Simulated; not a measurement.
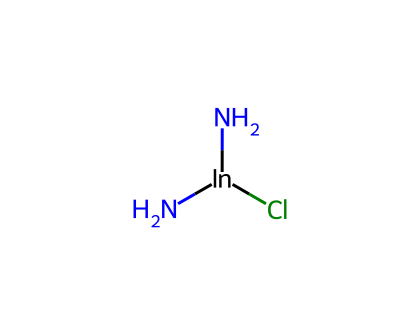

Skeletal drawing of a molecule.

**Give its SMILES.**

[NH2][In]([NH2])[Cl]

**Give the formula, hydrogens included.**

ClH4InN2.

The parts below concern this one geometry. Atoms keep their numbers from picture to picture. The computed structure is the end point of a PBE0-D4/def2-TZVP optimisation.

**Geometry**

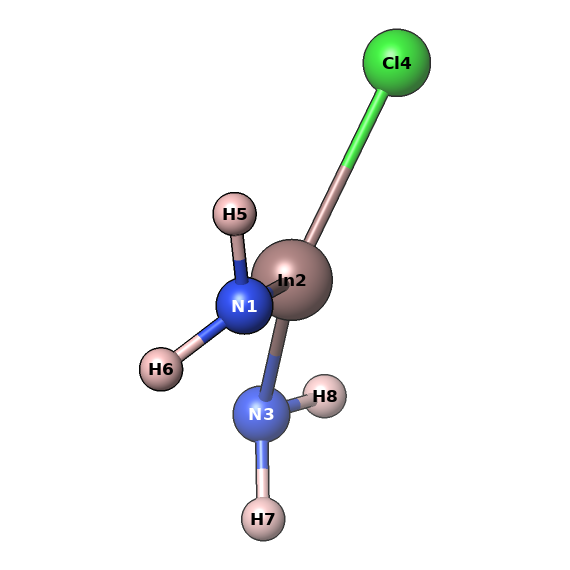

In2 lies behind N1. The molecule seen a little off the N1–In2 bond, N1 in front. Depth is shown by fading: the farther an atom, the more it takes the colour of the background.

**What is the torsion angle H5–N1–In2–Cl4? The sign is positive where the front bond must turn clockwise to cover the back bond.**

22°, synperiplanar.

**Charges**

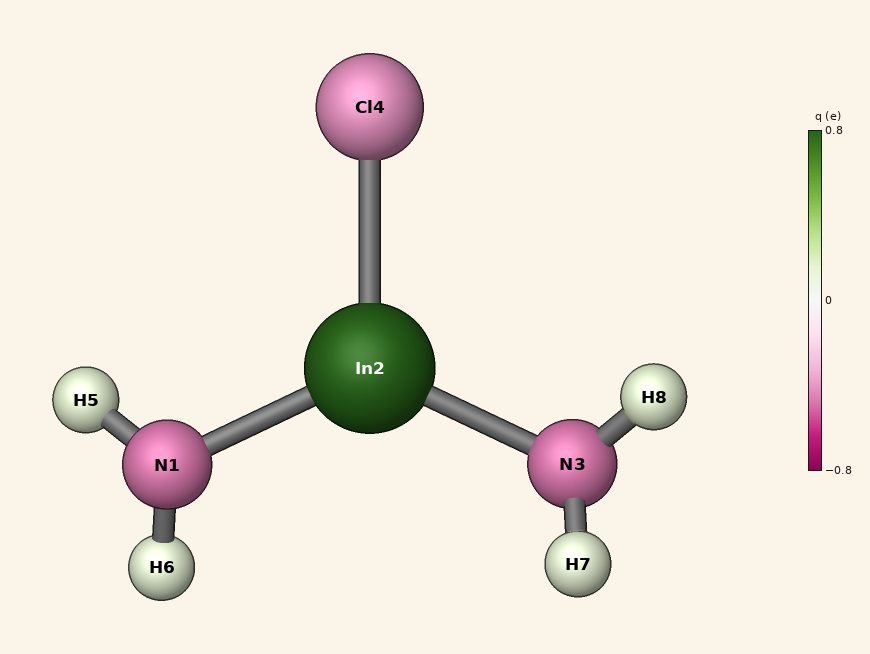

Atoms are coloured by their Mulliken charges. Method: RKS B3LYP-D4/def2-TZVPP, core potentials on In.

List the Mulliken charges.

```json
{"atom": "N1", "value (e)": "−0.47"}
{"atom": "In2", "value (e)": "0.79"}
{"atom": "N3", "value (e)": "−0.47"}
{"atom": "Cl4", "value (e)": "−0.41"}
{"atom": "H5", "value (e)": "0.14"}
{"atom": "H6", "value (e)": "0.13"}
{"atom": "H7", "value (e)": "0.13"}
{"atom": "H8", "value (e)": "0.14"}
```

**Dipole moment**

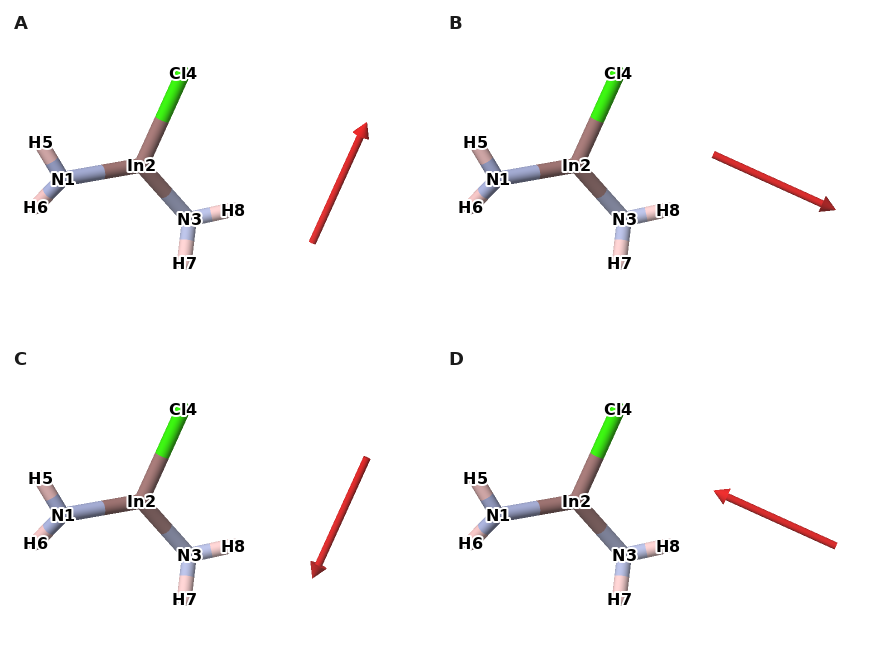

The same molecule four times, each with an arrow. Method: RKS PBE-D4/def2-TZVPP, core potentials on In.

**Which arrow points along the dipole moment, from the negative to the positive end?**

C. The dipole moment is 2.87 D; it points from the side of Cl4 to the side of H6, H7 (the outermost atoms at the two ends).

**Vibrations**

Harmonic vibrations computed with RKS PBE0-D4/def2-TZVP, core potentials on In at a stationary point of the same level.

**How many vibrational modes are there, and where do they lie?**

18 modes: 103, 109, 136, 240, 270, 355, 433, 453, 609, 638, 781, 823, 1553, 1555, 3561, 3562, 3664, 3664 cm⁻¹.

Mulliken values depend strongly on the basis set and can even reverse the polarity of a bond.

Wall time of the runs with 8 atoms in the input: PBE-D4/def2-TZVPP single point, 3.1 s; B3LYP-D4/def2-TZVPP single point, 6 s; PBE0-D4/def2-TZVP relaxation, 28 s; PBE0-D4/def2-TZVP vibrational analysis, 2.5 min. They ran on 4 threads of Arm Neoverse N1. Launch command: `dft run in.yaml --threads 4 --pin off --events-out ev --progress --plain --max-ram 10444MiB`. The times give a sense of scale, and aren't a controlled comparison. The hosts were shared, so the times are rough. The program was a development build.
